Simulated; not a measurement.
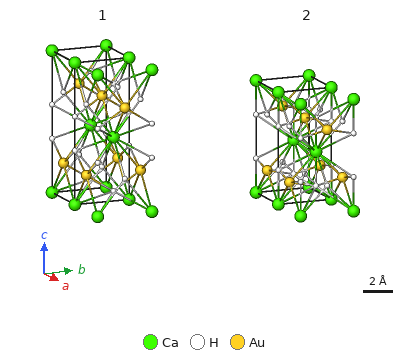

Two geometries of a crystal of CaH₃Au (built on the LaGa3Cu-119 type type), drawn at one scale. One is the start of a relaxation, the other its converged end. A ball-and-stick model of the conventional cell (2 times the calculation's cell), repeated 2 × 1 × 1 with one cell outlined, seen slightly off an axis. Lengths and directions refer to the drawn axes.

The calculation used DFT, PBEsol, plane waves, PAW. Settings: plane-wave cutoff 420 eV; k-point mesh 8 × 8 × 8; occupations fermi dirac; smearing width 0.03 eV; no spin polarisation; cell and atoms relaxed; force threshold 0.01 eV/Å; at most 120 steps.

**Which geometry has the lower energy?**

Structure 2 is the relaxed one. The energy falls by 1.566 eV per cell of the calculation in 9 accepted moves (11 points after the start). Largest force component: 0.34 eV/Å at the start, 0.00043 eV/Å at the end. Pressure: −12.14 GPa at the start and 0.01 GPa at the end. The SCF was repeated twice at an unchanged geometry on a basis and grid sized afresh for the cell, which shifted the energy by 4.1 meV per cell of the calculation at most. The largest moves relative to the cell, 0.60 Å, are those of H atoms. Au and Ca stay in place. The volume changes by −24.6 %, with a = b 4.064 → 3.971 Å (−2.3 %), c 10.051 → 7.937 Å (−21.0 %). Near-neighbour distances that change, for instance: Ca–H 3.820 → 2.420 Å, Au–Ca 3.232 → 2.807 Å, Ca–H 3.232 → 2.807 Å, Au–H 2.416 → 2.033 Å. Bond angles that change, for instance: Au–Ca–Au 77.9° → 90.0°, Ca–Au–Ca 77.9° → 90.0°, Au–Ca–Au 127.2° → 120.0°. The space group stays I-4m2 (No. 119). The run took 2.1 min on 2 threads of Intel(R) Xeon(R) Processor @ 2.50GHz (Skylake/Cascade Lake), on a shared host, peak memory 0.47 GiB.
